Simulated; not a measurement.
## Dielectric response of RbCl (110) films

Aim: the electronic and static ε of rocksalt RbCl (110) from films of several thicknesses in a field.

Calculated with an electronic-structure code; plane-wave DFT, PBEsol, built-in PAW.

### Step 1. The structure

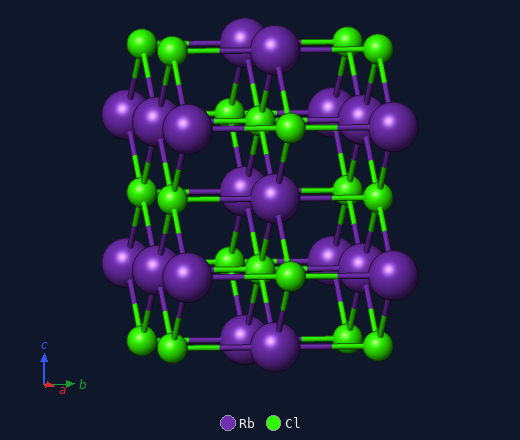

Start, viewed from the side, with the c axis up; rubidium purple, chlorine green. 2×1×1 cells are drawn. Some periodic images of atoms are drawn too.

The cell holds 10 atoms: 5 Rb and 5 Cl. Its edges and angles: a = 4.653 Å, b = 6.580 Å, c = 27.306 Å, α = 90.0°, β = 90.0°, γ = 90.0°. It derives from RbCl (rocksalt RbCl). Vacuum lies along c.

### Step 2. Relaxation, 10 atoms, units 5

The structure is relaxed first, because levels and dipoles at a surface follow the positions of the outer atoms.

input.yaml reads:

```yaml
crystal:
  lattice:
    - [4.65276262, 0.0, 0.0]
    - [0.0, 6.58, 0.0]
    - [0.0, 0.0, 27.3055252404]
  atoms:
    - { symbol: Rb, position: [0.5, 0.5, 0.3296036213] }
    - { symbol: Cl, position: [0.5, 0.0, 0.3296036213] }
    - { symbol: Rb, position: [0.0, 0.0, 0.4148018106] }
    - { symbol: Cl, position: [0.0, 0.5, 0.4148018106] }
    - { symbol: Rb, position: [0.5, 0.5, 0.5] }
    - { symbol: Cl, position: [0.5, 0.0, 0.5] }
    - { symbol: Rb, position: [0.0, 0.0, 0.5851981894] }
    - { symbol: Cl, position: [0.0, 0.5, 0.5851981894] }
    - { symbol: Rb, position: [0.5, 0.5, 0.6703963787] }
    - { symbol: Cl, position: [0.5, 0.0, 0.6703963787] }
kpoints:
  mp_grid: { grid: [6, 4, 1] }
hamiltonian:
  xc: pbesol
scf:
  occupations: { method: fixed }
  convergence: { dr2_threshold: 1.0e-09 }
efield:
  axis: 3
  dipole_correction: true
  ramp_position: 0.97
  ramp_width: 0.06
relax:
  f_tol: 0.003
  max_steps: 100
output:
  write_potential: true
  write_density: true
  volumetric_format: npy
```

On the command line:

```bash
dft run input.yaml --threads 4 --pin off --max-ram 12288MiB --backend cpu --events-out ev --progress --plain --runs-dir out
```

Numbers of over 12 decimals in the logs are rounded to 6 here.

Log:

```text
Engine: dft, aarch64-unknown-linux-gnu
Pseudopotentials: kind: paw
Pseudopotential: Rb, paw, valence charge 9, recommended cutoff 420 eV (normal), Rb.paw
Pseudopotential: Cl, paw, valence charge 7, recommended cutoff 420 eV (normal), Cl.paw
Functional definition: PBEsol
  exchange = pbesol_x
  correlation = pbesol_c
Crystal: 10 atoms, lattice volume = 835.964 Å³
Basis set: ecut = 420 eV, 16305 PW (Γ), exchange–correlation on 64×90×384 points (8 copies of the dense FFT grid, shifted against one another)
Bands: 50, of which v1, the nominal top of the filled ones, is band 40 counted from 1 (39 counted from 0)
Symmetry: 4 space group operations
k-points: 12 of 24
Non-local potential: Rb, projectors of the file, l = 0: 3, l = 1: 2, l = 2: 2
Non-local potential: Cl, projectors of the file, l = 0: 2, l = 1: 2, l = 2: 2
PAW form: soft (Blöchl's): semilocal exchange-correlation on the pseudo side does not see the compensation charge
PAW frozen core: Rb, regenerated for the run's functional, and the local potential with it (the file was generated under x = pbe(κ = 0.804, μ = 0.219515), c = pbe(β = 0.066725))
PAW frozen core: Cl, regenerated for the run's functional, and the local potential with it (the file was generated under x = pbe(κ = 0.804, μ = 0.219515), c = pbe(β = 0.066725))
PAW one-centre angular grid: Rb, 110 points (default); XC on 64 Gauss nodes
PAW one-centre angular grid: Cl, 110 points (default); XC on 64 Gauss nodes
Initial density: superposition of atomic densities (neutral atoms: chi_scale 0, normalization atom), corrected by the library's trained network
Initial wavefunctions: pseudopotential atomic-orbital guess
Functional: x = pbesol(κ = 0.804, μ = 0.123457), c = pbesol(β = 0.046)
SCF iter   1: F=—  HF=-21407.448973 eV  |F-HF|=—  |Δ(HF+E_count)|=         —  Δρ=1.88e-3  dr2=5.50e-2  ethr=1.77e-3  p=0.000 e·Å  D=2.58e-14 V/Å  ΔV_dip=-0.00 eV  dr2_dipole=6.42e-10  V_vac-E_F(+/−)=5.35/5.35 eV  ⟨swp⟩=6.8  Hψ=2229  notcnv=0  defer=90
efield: sawtooth ramp at fractional position 0.9700 (set: `efield.ramp_position`, or a place that a band, a saddle search or an elastic batch's reference lends), width 0.0600; the density the first Hamiltonian is built on has a dipole p = 0.000 e·Å; the dipole correction subtracts the counter field D = 2.58e-14 V/Å, which shifts the + side's vacuum level by -0.00 eV against the − side's; the planar-averaged density in the ramp window peaks in size at 4.5e-7 e/Å³
preconditioner: auto → Resta (q_TF=auto, 1.845 Å⁻¹)  ε∞=1.8  [insulator: Δε(μ)=3.988 eV  Ē_g=12.169 eV  n_scr=92 (ndim 8)  ℏωp=10.7 eV  f_vac=0.558  ε∞_Penn≈1.8  vacuum switching on, ρ_ref=1.1e-2 e/Å³]
SCF iter   2: F=—  HF=-21407.435216 eV  |F-HF|=—  |Δ(HF+E_count)|=   1.38e-2  Δρ=5.64e-4  dr2=2.55e-3  ethr=6.88e-5  p=0.000 e·Å  D=5.82e-6 V/Å  ΔV_dip=-0.00 eV  dr2_dipole=2.55e-10  V_vac-E_F(+/−)=5.49/5.49 eV  ⟨swp⟩=3.9  Hψ=1124  notcnv=0  defer=101
density mixer auto → msr1: gapped (density of states about μ 0.00 of a free-electron gas's, 92 screened modes)
SCF iter   3: F=—  HF=-21407.436018 eV  |F-HF|=—  |Δ(HF+E_count)|=   8.02e-4  Δρ=2.49e-4  dr2=4.90e-4  ethr=3.19e-6  p=0.000 e·Å  D=1.58e-6 V/Å  ΔV_dip=-0.00 eV  dr2_dipole=6.34e-12  V_vac-E_F(+/−)=5.51/5.51 eV  ⟨swp⟩=4.8  Hψ=929  notcnv=0  defer=96
SCF iter   4: F=—  HF=-21407.436382 eV  |F-HF|=—  |Δ(HF+E_count)|=   3.65e-4  Δρ=3.16e-5  dr2=1.21e-5  ethr=6.13e-7  p=0.000 e·Å  D=8.03e-7 V/Å  ΔV_dip=-0.00 eV  dr2_dipole=1.83e-11  V_vac-E_F(+/−)=5.52/5.52 eV  ⟨swp⟩=4.6  Hψ=997  notcnv=0  defer=98
SCF iter   5: F=—  HF=-21407.436386 eV  |F-HF|=—  |Δ(HF+E_count)|=   3.84e-6  Δρ=1.15e-5  dr2=7.12e-7  ethr=1.51e-8  p=-0.000 e·Å  D=-3.13e-7 V/Å  ΔV_dip=0.00 eV  dr2_dipole=1.60e-12  V_vac-E_F(+/−)=5.52/5.52 eV  ⟨swp⟩=2.2  Hψ=975  notcnv=0  defer=98
SCF iter   6: F=—  HF=-21407.436624 eV  |F-HF|=—  |Δ(HF+E_count)|=   2.38e-4  Δρ=2.48e-6  dr2=6.81e-8  ethr=8.90e-10  p=0.000 e·Å  D=5.16e-8 V/Å  ΔV_dip=-0.00 eV  dr2_dipole=1.11e-13  V_vac-E_F(+/−)=5.52/5.52 eV  ⟨swp⟩=2.2  Hψ=993  notcnv=0  defer=97
SCF iter   7: F=—  HF=-21407.436624 eV  |F-HF|=—  |Δ(HF+E_count)|=   7.06e-8  Δρ=5.68e-7  dr2=3.31e-9  ethr=8.51e-11  p=-0.000 e·Å  D=-2.35e-8 V/Å  ΔV_dip=0.00 eV  dr2_dipole=4.15e-17  V_vac-E_F(+/−)=5.52/5.52 eV  ⟨swp⟩=2.2  Hψ=962  notcnv=0  defer=96
SCF iter   8: F=-21407.436624 eV  HF=-21407.436624 eV  |F-HF|=4.44e-10  |Δ(HF+E_count)|=   4.87e-9  Δρ=1.74e-7  dr2=2.93e-10  ethr=1.25e-12  p=-0.000 e·Å  D=-2.42e-8 V/Å  ΔV_dip=0.00 eV  dr2_dipole=1.62e-14  V_vac-E_F(+/−)=5.52/5.52 eV  ⟨swp⟩=8.2  Hψ=3831  notcnv=0
SCF 1 converged in 8 iterations: F = -21407.436624 eV  dr2 = 2.93e-10
  greatest PAW one-centre occupation: 0.973 electrons in one spin orbital (limit 2), on the Rb atom at site 6 (counted from 0), in its partial waves of l = 0
relax step   1: F+E_penalty+E_count = -21407.43662448 eV  Δ(F+E_penalty+E_count) = +0.000e0 eV  max|allowed force component| = 1.899e-1 eV/Å  Δτ_max = 0.0000 Å  (8 SCF iters, accepted)
Initial density: handed on by an earlier stage of this run
Initial wavefunctions: those handed on with the density
iter 1 solved again at ethr=9.42e-6 eV; its pass at ethr=3.10e-3 eV (dr2=7.54e-3 eV) is discarded
SCF iter   1: F=—  HF=-21407.469023 eV  |F-HF|=—  |Δ(HF+E_count)|=         —  Δρ=6.58e-4  dr2=8.34e-3  ethr=9.42e-6  p=-0.000 e·Å  D=-2.42e-8 V/Å  ΔV_dip=0.00 eV  dr2_dipole=1.02e-15  V_vac-E_F(+/−)=5.55/5.55 eV  ⟨swp⟩=3.6  Hψ=2456  notcnv=0  defer=91
efield: sawtooth ramp at fractional position 0.9700 (set: `efield.ramp_position`, or a place that a band, a saddle search or an elastic batch's reference lends), width 0.0600; the density the first Hamiltonian is built on has a dipole p = -0.000 e·Å; the dipole correction subtracts the counter field D = -2.42e-8 V/Å, which shifts the + side's vacuum level by +0.00 eV against the − side's; the planar-averaged density in the ramp window peaks in size at 1.0e-7 e/Å³
preconditioner: auto → Resta (q_TF=auto, 1.845 Å⁻¹)  ε∞=1.8  [insulator: Δε(μ)=4.247 eV  Ē_g=12.175 eV  n_scr=92 (ndim 8)  ℏωp=10.7 eV  f_vac=0.561  ε∞_Penn≈1.8  vacuum switching on, ρ_ref=1.1e-2 e/Å³]
SCF iter   2: F=—  HF=-21407.469782 eV  |F-HF|=—  |Δ(HF+E_count)|=   7.59e-4  Δρ=3.17e-4  dr2=1.18e-3  ethr=9.42e-6  p=-0.000 e·Å  D=-2.88e-8 V/Å  ΔV_dip=0.00 eV  dr2_dipole=5.25e-17  V_vac-E_F(+/−)=5.57/5.57 eV  ⟨swp⟩=4.5  Hψ=709  notcnv=0  defer=96  κ⁻¹=1.0e0(r=1)
density mixer auto → broyden: gapped, where msr1 would fit the directions that read negative (density of states about μ 0.00 of a free-electron gas's, 92 screened modes)
[...]
SCF iter   6: F=—  HF=-21407.487278 eV  |F-HF|=—  |Δ(HF+E_count)|=   2.30e-4  Δρ=2.48e-6  dr2=4.00e-8  ethr=1.56e-9  p=-0.000 e·Å  D=-1.96e-8 V/Å  ΔV_dip=0.00 eV  dr2_dipole=9.28e-17  V_vac-E_F(+/−)=5.65/5.65 eV  ⟨swp⟩=2.0  Hψ=1004  notcnv=0  defer=94  κ⁻¹=3.7e-6(r=5)
SCF iter   7: F=—  HF=-21407.487278 eV  |F-HF|=—  |Δ(HF+E_count)|=   8.04e-8  Δρ=7.64e-7  dr2=4.16e-9  ethr=5.01e-11  p=-0.000 e·Å  D=-2.24e-8 V/Å  ΔV_dip=0.00 eV  dr2_dipole=1.60e-17  V_vac-E_F(+/−)=5.65/5.65 eV  ⟨swp⟩=2.0  Hψ=1037  notcnv=0  defer=94  κ⁻¹=4.1e-7(r=6)
SCF iter   8: F=-21407.487278 eV  HF=-21407.487278 eV  |F-HF|=9.42e-10  |Δ(HF+E_count)|=   1.09e-8  Δρ=2.20e-7  dr2=3.68e-10  ethr=1.25e-12  p=-0.000 e·Å  D=-2.15e-8 V/Å  ΔV_dip=0.00 eV  dr2_dipole=2.02e-14  V_vac-E_F(+/−)=5.65/5.65 eV  ⟨swp⟩=8.0  Hψ=3617  notcnv=0
SCF 3 converged in 8 iterations: F = -21407.487278 eV  dr2 = 3.68e-10
relax step   3: F+E_penalty+E_count = -21407.48727815 eV  Δ(F+E_penalty+E_count) = -1.530e-2 eV  max|allowed force component| = 2.612e-2 eV/Å  Δτ_max = 0.0986 Å  (8 SCF iters, accepted)
[...]
relax step   4: F+E_penalty+E_count = -21407.48823290 eV  Δ(F+E_penalty+E_count) = -9.548e-4 eV  max|allowed force component| = 3.280e-3 eV/Å  Δτ_max = 0.0212 Å  (7 SCF iters, accepted)
SCF iter   1: F=—  HF=-21407.487993 eV  |F-HF|=—  |Δ(HF+E_count)|=         —  Δρ=1.96e-5  dr2=1.38e-5  ethr=1.55e-7  p=-0.000 e·Å  D=-3.33e-9 V/Å  ΔV_dip=0.00 eV  dr2_dipole=1.14e-15  V_vac-E_F(+/−)=5.65/5.65 eV  ⟨swp⟩=3.4  Hψ=1059  notcnv=0  defer=95
efield: sawtooth ramp at fractional position 0.9700 (set: `efield.ramp_position`, or a place that a band, a saddle search or an elastic batch's reference lends), width 0.0600; the density the first Hamiltonian is built on has a dipole p = -0.000 e·Å; the dipole correction subtracts the counter field D = -3.33e-9 V/Å, which shifts the + side's vacuum level by +0.00 eV against the − side's; the planar-averaged density in the ramp window peaks in size at 2.0e-7 e/Å³
preconditioner: auto → Resta (q_TF=auto, 1.845 Å⁻¹)  ε∞=1.8  [insulator: Δε(μ)=4.251 eV  Ē_g=12.094 eV  n_scr=92 (ndim 8)  ℏωp=10.7 eV  f_vac=0.566  ε∞_Penn≈1.8  vacuum switching on, ρ_ref=1.1e-2 e/Å³]
SCF iter   2: F=—  HF=-21407.487994 eV  |F-HF|=—  |Δ(HF+E_count)|=   8.70e-7  Δρ=9.27e-6  dr2=9.80e-7  ethr=1.73e-8  p=-0.000 e·Å  D=-9.98e-9 V/Å  ΔV_dip=0.00 eV  dr2_dipole=6.34e-16  V_vac-E_F(+/−)=5.65/5.65 eV  ⟨swp⟩=2.0  Hψ=775  notcnv=0  defer=70  κ⁻¹=1.0e0(r=1)
density mixer auto → broyden: gapped, where msr1 would fit the directions that read negative (density of states about μ 0.00 of a free-electron gas's, 92 screened modes)
SCF iter   3: F=—  HF=-21407.488241 eV  |F-HF|=—  |Δ(HF+E_count)|=   2.47e-4  Δρ=3.80e-6  dr2=1.42e-7  ethr=1.23e-9  p=-0.000 e·Å  D=-4.03e-9 V/Å  ΔV_dip=0.00 eV  dr2_dipole=8.93e-15  V_vac-E_F(+/−)=5.65/5.65 eV  ⟨swp⟩=2.2  Hψ=713  notcnv=0  defer=51  κ⁻¹=2.5e-2(r=2)
SCF iter   4: F=—  HF=-21407.488241 eV  |F-HF|=—  |Δ(HF+E_count)|=   1.15e-7  Δρ=7.88e-7  dr2=3.76e-9  ethr=1.78e-10  p=0.000 e·Å  D=2.68e-8 V/Å  ΔV_dip=-0.00 eV  dr2_dipole=2.05e-14  V_vac-E_F(+/−)=5.65/5.65 eV  ⟨swp⟩=2.0  Hψ=944  notcnv=0  defer=63  κ⁻¹=4.9e-4(r=3)
SCF iter   5: F=-21407.488241 eV  HF=-21407.488241 eV  |F-HF|=6.33e-10  |Δ(HF+E_count)|=   4.79e-9  Δρ=2.23e-7  dr2=3.15e-10  ethr=1.25e-12  p=-0.000 e·Å  D=-1.78e-8 V/Å  ΔV_dip=0.00 eV  dr2_dipole=5.67e-14  V_vac-E_F(+/−)=5.65/5.65 eV  ⟨swp⟩=8.3  Hψ=3647  notcnv=0
SCF 5 converged in 5 iterations: F = -21407.488241 eV  dr2 = 3.15e-10
relax step   5: F+E_penalty+E_count = -21407.48824135 eV  Δ(F+E_penalty+E_count) = -8.453e-6 eV  max|allowed force component| = 5.688e-4 eV/Å  Δτ_max = 0.0019 Å  (5 SCF iters, accepted)
NSCF: frozen V_eff on 12 k-points
the band table was solved once a step of the walk had ended and its energy, with any forces and stress, was formed, with the checks that follow a solve (3814 applications of the Hamiltonian). They found nothing against the state; the energy, forces and stress were not computed again (output.eigenvalues in the input reference)
WARN: The output density's exchange-correlation potential varies sharply where the density is thin. Do not read a vacuum level from v_tot or v_xc, or from such a field of the output density. On a cell that repeats whose density bears no net charge and no dipole along the vacuum's axis use v_es (v_loc + v_h of the components); under efield.dipole_correction with no amplitude use v_es + v_field, which holds any externa [...]
SCF converged after 5 iterations
Stability not checked: this state was not tested for a lower state beside it, because the mixer in use, unlike msr1, does not test its closes by its own steps (another_mixer; see scf.mixing.algorithm and scf.lower_state_search)
Free energy (F): -21407.488241 eV
Harris-Foulkes:  -21407.488241 eV  (|F-HF|=6.33e-10)
Internal energy: -21407.488241 eV  (E = F + TS)
E sigma→0 (E₀):  -21407.488241 eV
Fermi energy:    -2.624795 eV
Dipole field:    D = 0.000000 V/Å  (p = 0.000001 e·Å, saw-weighted, corrected)
Work function:   Φ+ = 5.6508 eV   Φ− = 5.6508 eV
Levels:          The Fermi level and band energies are counted from a zero that moves with the ramp; work functions are not
--- Per-component energies (eV) ---
  E_band       = -859.734770
  E_kinetic    = 1770.843237
  E_local      = -33957.666310  (includes V_loc(G=0)·N_el)
  E_nonlocal   = 1017.644025
  E_hartree    = 15889.119563
  E_xc         = -1178.877191
  E_vxc        = -1291.597094  (∫ρ·V_xc dr)
  E_paw        = -16055.349305  (= ΣΔE_a)
  E_vpaw       = -177.198989  (= ΣTr[D̂ρ^β])
  E_aug_tail   = 0.000461  (compensation charges beyond the density's cutoff)
  E_efield     = 0.000000  (sawtooth field / dipole correction)
  E_vefield    = 0.000000  (∫n·V_field dr)
  E_ewald      = 11105.786765
  E_core_change = 1.010514  (= ΣΔE_core)
  E_smearing   = -0.000000  (= −TS)
  E_closure    = -0.000000  (closes the sum)
  Σ components = -21407.488241   (vs F -21407.488241, Δ=0.00e0)
--- Forces (eV/Å), atoms counted from 1 ---
  atom   1  Rb     0.00000000     0.00000000     0.00043129
  atom   2  Cl     0.00000000     0.00000000    -0.00029310
  atom   3  Rb     0.00000000     0.00000000     0.00045736
  atom   4  Cl     0.00000000     0.00000000    -0.00056884
  atom   5  Rb     0.00000000     0.00000000     0.00000002
  atom   6  Cl     0.00000000     0.00000000    -0.00000008
  atom   7  Rb     0.00000000     0.00000000    -0.00045732
  atom   8  Cl     0.00000000     0.00000000     0.00056871
  atom   9  Rb     0.00000000     0.00000000    -0.00043129
  atom  10  Cl     0.00000000     0.00000000     0.00029301
  max |Σ_I F_I| component: 2.41e-7 eV/Å
--- Band table (eV; the first three rows and the last of 12) ---
  k-point 0: bands = [... 36 lower, -2.8446, -2.7529, -2.6540, -2.6248, 1.6249, 1.9067, 2.6932, 3.1389, ... 6 higher]
  k-point 1: bands = [... 36 lower, -2.8805, -2.7614, -2.6644, -2.6356, 1.9574, 2.1613, 2.9733, 3.2822, ... 6 higher]
  k-point 2: bands = [... 36 lower, -2.8827, -2.7704, -2.6747, -2.6464, 2.3933, 2.5125, 3.2796, 3.4355, ... 6 higher]
  k-point 11: bands = [... 36 lower, -2.9507, -2.9053, -2.7788, -2.7776, 3.6617, 3.6661, 4.2482, 4.2545, ... 6 higher]
--- Relaxed structure (5 steps of the walk, 5 accepted, 0 SCFs on fresh bases) ---
  F+E_penalty+E_count = -21407.48824135 eV   max|allowed force component| = 5.688e-4 eV/Å
  atoms:
    - { symbol: Rb, position: [0.5, 0.5, 0.335548] }
    - { symbol: Cl, position: [0.5, 0.0, 0.334329] }
    - { symbol: Rb, position: [0.0, 0.0, 0.414130] }
    - { symbol: Cl, position: [0.0, 0.5, 0.414484] }
    - { symbol: Rb, position: [0.5, 0.5, 0.500000] }
    - { symbol: Cl, position: [0.5, 0.0, 0.500000] }
    - { symbol: Rb, position: [0.0, 0.0, 0.585870] }
    - { symbol: Cl, position: [0.0, 0.5, 0.585516] }
    - { symbol: Rb, position: [0.5, 0.5, 0.664452] }
    - { symbol: Cl, position: [0.5, 0.0, 0.665671] }
```

Wall time 54 s (4 threads of Arm Neoverse V1, shared host); peak memory 1.3 GiB; 3.5 min of CPU time.

The steps of the relaxation:

| step | energy less that of the first step (eV) | largest force component (eV/Å) |
| --- | --- | --- |
| 1 | 0.0000 | 0.1899 |
| 2 | -0.0354 | 0.0962 |
| 3 | -0.0507 | 0.0261 |
| 4 | -0.0516 | 0.0033 |
| 5 | -0.0516 | 0.0006 |

The run keeps the 4 symmetry operations that it works with, so distortions that break them were not tested.

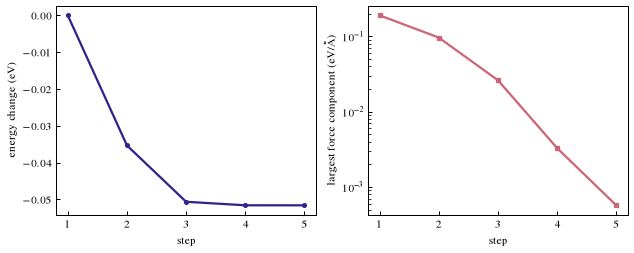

Energy and largest force along the relaxation.

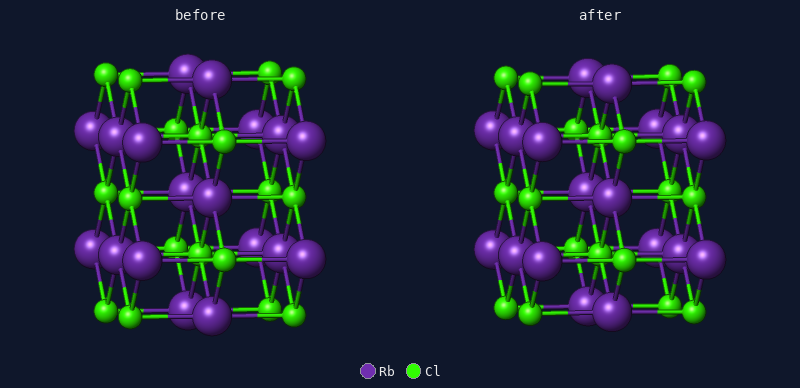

The structure before and after the relaxation, drawn at the same scale.

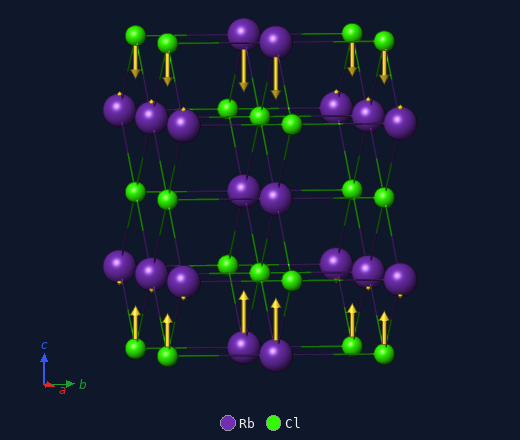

Displacements in the relaxation, exaggerated; the longest in the cell stands for 0.16 Å. 2×1×1 cells are drawn. Some periodic images of atoms are drawn too.

The atoms that moved most (Å):

| atom | dx | dy | dz | length |
| --- | --- | --- | --- | --- |
| Rb1 | 0.000 | 0.000 | 0.162 | 0.162 |
| Rb9 | 0.000 | 0.000 | -0.162 | 0.162 |
| Cl10 | 0.000 | 0.000 | -0.129 | 0.129 |
| Cl2 | 0.000 | 0.000 | 0.129 | 0.129 |
| Rb7 | 0.000 | 0.000 | 0.018 | 0.018 |
| Rb3 | 0.000 | 0.000 | -0.018 | 0.018 |
| Cl4 | 0.000 | 0.000 | -0.009 | 0.009 |
| Cl8 | 0.000 | 0.000 | 0.009 | 0.009 |

Numbers from this step:

| Quantity | Value |
| --- | --- |
| gap on the k-mesh | 4.250 eV |
| dipole along the normal | 6.42e-7 e·Å |
| ionisation energy, upper face | 5.651 eV |
| electron affinity, upper face | 1.401 eV |

Running mean over 2.326 Å of the planar mean; the ramp of the sawtooth is left out. Table of electron's electrostatic potential energy less the highest filled level by z:

| z (Å) | electron's electrostatic potential energy less the highest filled level (eV) |
| --- | --- |
| 4 | 5.65 |
| 6 | 5.64 |
| 8 | 2.81 |
| 10 | -0.545 |
| 12 | 0.153 |
| 14 | 0.129 |
| 16 | 0.0608 |
| 18 | 0.0567 |
| 20 | 5.18 |
| 22 | 5.65 |
| 24 | 5.65 |

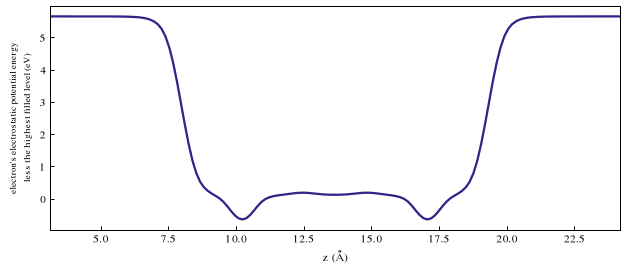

Electron's electrostatic potential energy less the highest filled level against z.

The relaxation took 5 steps and lowered the energy by 0.052 eV; the largest force on the free atoms ends at 5.7e-4 eV/Å.

The gap is 4.25 eV, with the valence edge 5.65 eV and the conduction edge 1.40 eV under the upper vacuum level.

[end of part 1 of 5]

[Logs are printed without paths, hosts, clocks, repeated set-up lines and the standing remarks that a program may print on its own settings, such as how far it seeks lower states.]

[Hosts, paths, dates, database ids (printed as entryN), source tags and the programs' standing remarks are cut or masked in the printed files.]

[Maps of the electrostatic potential energy from the program leave out the sawtooth potential of an applied field or a dipole correction, so their vacuum need not be flat; planar profiles and work functions include it.]
